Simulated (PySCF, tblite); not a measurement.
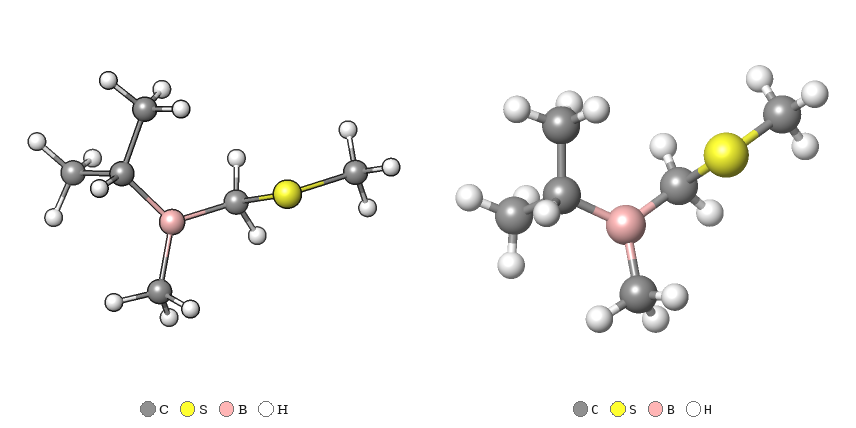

Two views of one molecule.

The geometry was computed by an optimisation with GFN2-xTB. A GFN2-xTB frequency run at this geometry shows a minimum.

Question: Count the atoms of each element.

Answer: C6H15BS, 23 atoms: 6 carbon, 15 hydrogen, 1 boron and 1 sulfur.

Question: Give a SMILES string for it.

Answer: CSCB(C)C(C)C

The parts below concern this one geometry. Atoms keep their numbers from picture to picture.

### Geometry

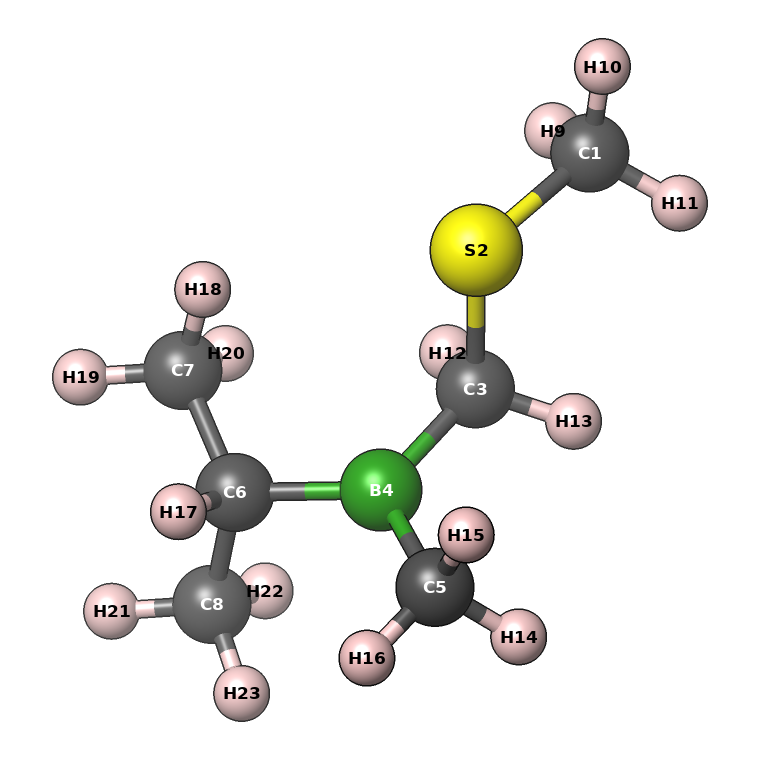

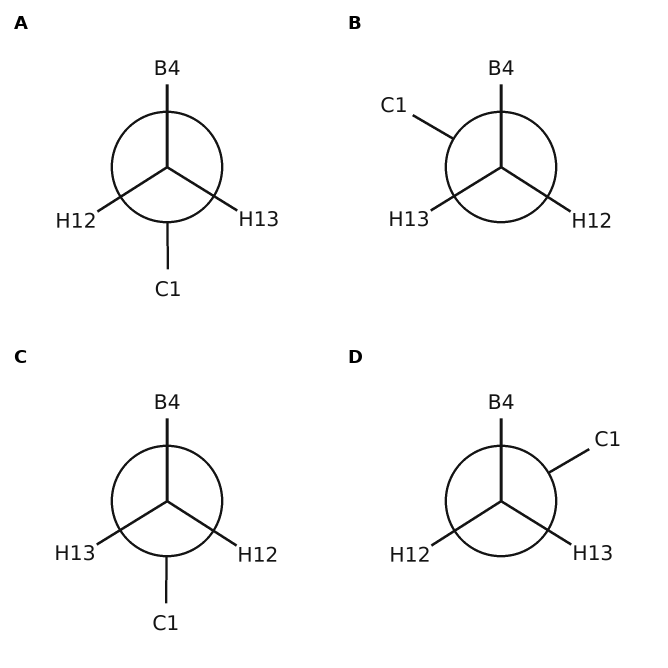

Atoms fade into the background with distance from the viewer. Bonds that would overlap in a projection are set slightly apart. A GFN2-xTB frequency run at this geometry shows a minimum.

Question: Which Newman projection shows the view along C3–S2, with C3 in front?

Answer: A. The torsion angle B4–C3–S2–C1 is 179°, antiperiplanar (anti).

### Charges

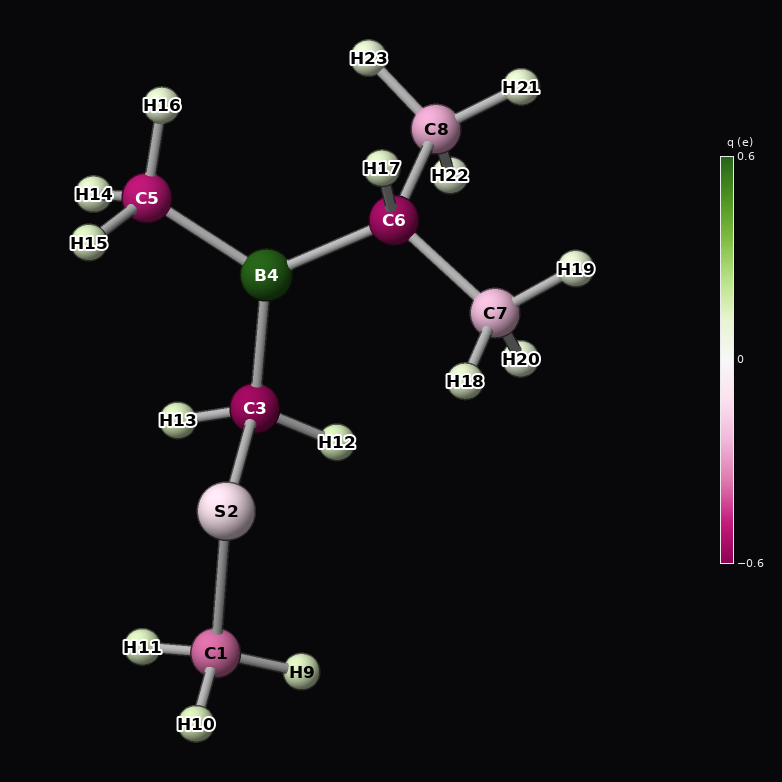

Atoms are coloured by their Mulliken charges. A GFN2-xTB frequency run at this geometry shows a minimum. Method: PBE0/pcSseg-1, gas phase (PySCF 2.14.0).

Question: Which atom carries the highest charge (most positive or least negative)?

Answer: B4 (0.60 e).

Question: And the lowest?

Answer: C3 (−0.56 e).

List the Mulliken charges.

| atom | value (e) |
| --- | --- |
| C1 | −0.37 |
| S2 | −0.10 |
| C3 | −0.56 |
| B4 | 0.60 |
| C5 | −0.49 |
| C6 | −0.54 |
| C7 | −0.21 |
| C8 | −0.26 |
| H9 | 0.14 |
| H10 | 0.15 |
| H11 | 0.14 |
| H12 | 0.15 |
| H13 | 0.15 |
| H14 | 0.13 |
| H15 | 0.14 |
| H16 | 0.12 |
| H17 | 0.13 |
| H18 | 0.12 |
| H19 | 0.10 |
| H20 | 0.10 |
| H21 | 0.12 |
| H22 | 0.10 |
| H23 | 0.12 |

### NMR shielding

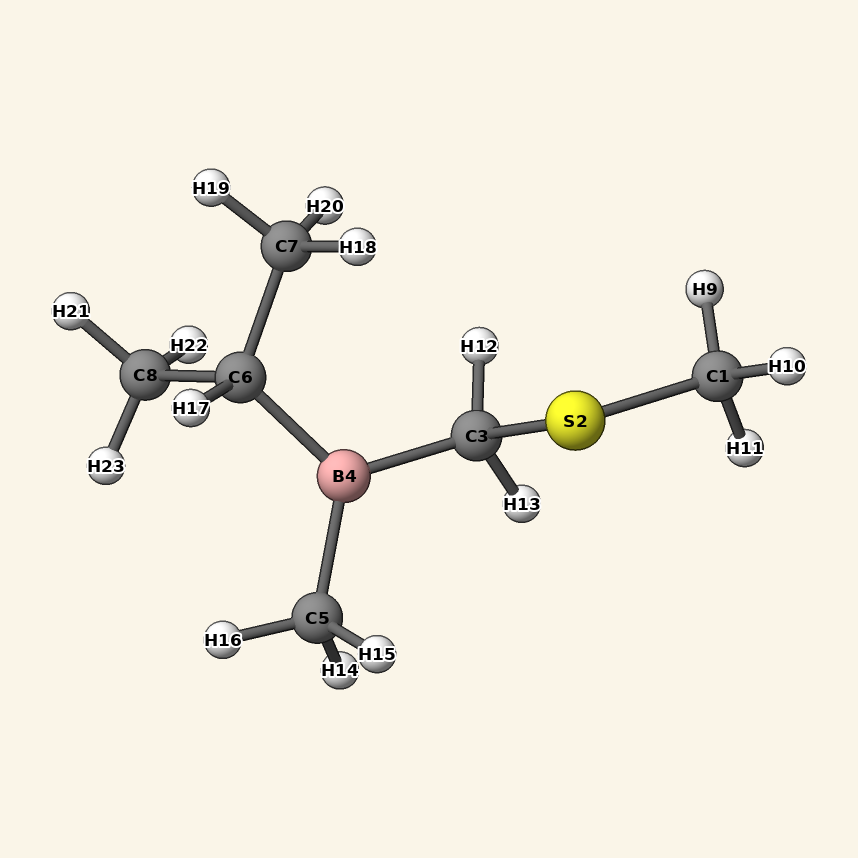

The questions are on isotropic NMR shieldings of the H atoms. A GFN2-xTB frequency run at this geometry shows a minimum. Method: GIAO PBE0/pcSseg-1 NMR shielding, non-relativistic, gas phase (PySCF 2.14.0).

Give the isotropic NMR shieldings of the H atoms atom by atom.

| atom | σ (ppm) |
| --- | --- |
| H9 | 29.44 |
| H10 | 29.59 |
| H11 | 29.48 |
| H12 | 29.21 |
| H13 | 29.42 |
| H14 | 30.86 |
| H15 | 30.60 |
| H16 | 30.69 |
| H17 | 30.16 |
| H18 | 29.88 |
| H19 | 30.72 |
| H20 | 30.73 |
| H21 | 30.49 |
| H22 | 31.29 |
| H23 | 30.55 |

### Electronic properties

A GFN2-xTB frequency run at this geometry shows a minimum. Method: PBE0/pcSseg-1, gas phase (PySCF 2.14.0).

Question: Give the dipole moment at this level.

Answer: 1.52 D.

Question: Give the HOMO energy (Kohn–Sham orbital) at this level.

Answer: −6.29 eV.

Question: Give the LUMO energy (Kohn–Sham orbital) at this level.

Answer: −0.87 eV.

### Bond orders

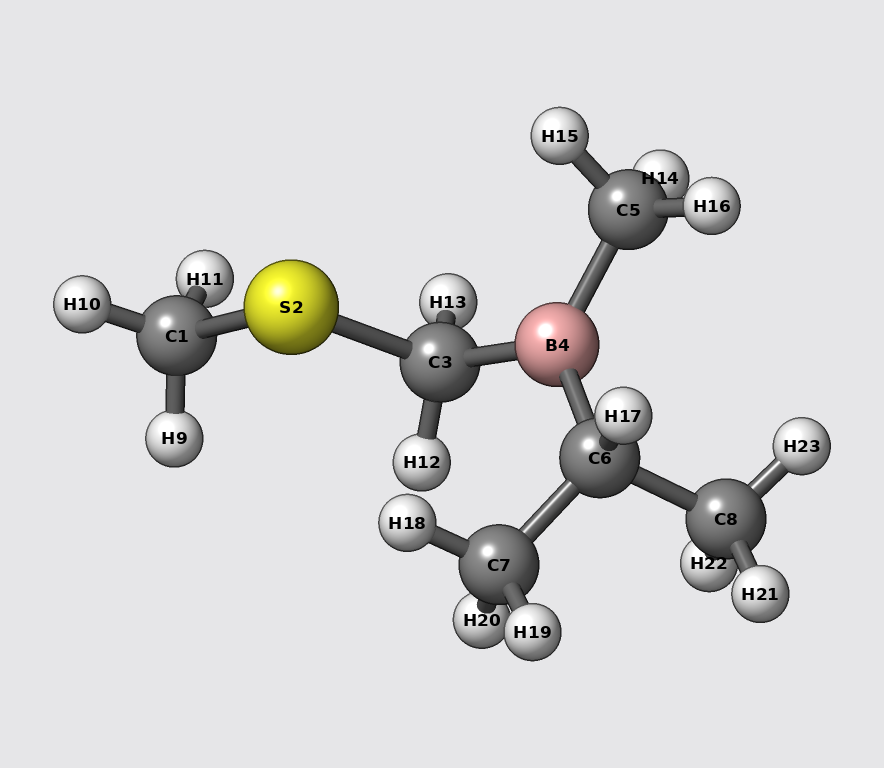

Every bond is drawn as one stick. A GFN2-xTB frequency run at this geometry shows a minimum. Computed with PBE0/pcSseg-1 (PySCF 2.14.0).

List the Mayer bond orders of C1–S2, S2–C3, C3–B4, B4–C5, B4–C6, C6–C7, C6–C8 (bonds between heavy atoms, one of each equivalent set).

| bond | Mayer order | length (Å) |
| --- | --- | --- |
| C1–S2 | 1.00 | 1.818 |
| S2–C3 | 1.00 | 1.843 |
| C3–B4 | 0.91 | 1.584 |
| B4–C5 | 1.09 | 1.573 |
| B4–C6 | 0.94 | 1.589 |
| C6–C7 | 1.05 | 1.531 |
| C6–C8 | 1.03 | 1.541 |

Mulliken values depend strongly on the basis set and can even reverse the polarity of a bond. The geometry is semi-empirical. Around B such bond lengths and angles can be off by a tenth of an ångström or more and by several degrees, and values that hang on the shape move with them.

Wall times with 23 atoms in the input: PBE0/pcSseg-1 NMR shielding in PySCF, 43 s, on one thread of Arm Neoverse V2. Time covers all that its run computed. The hosts were shared with other jobs, which can slow a run.
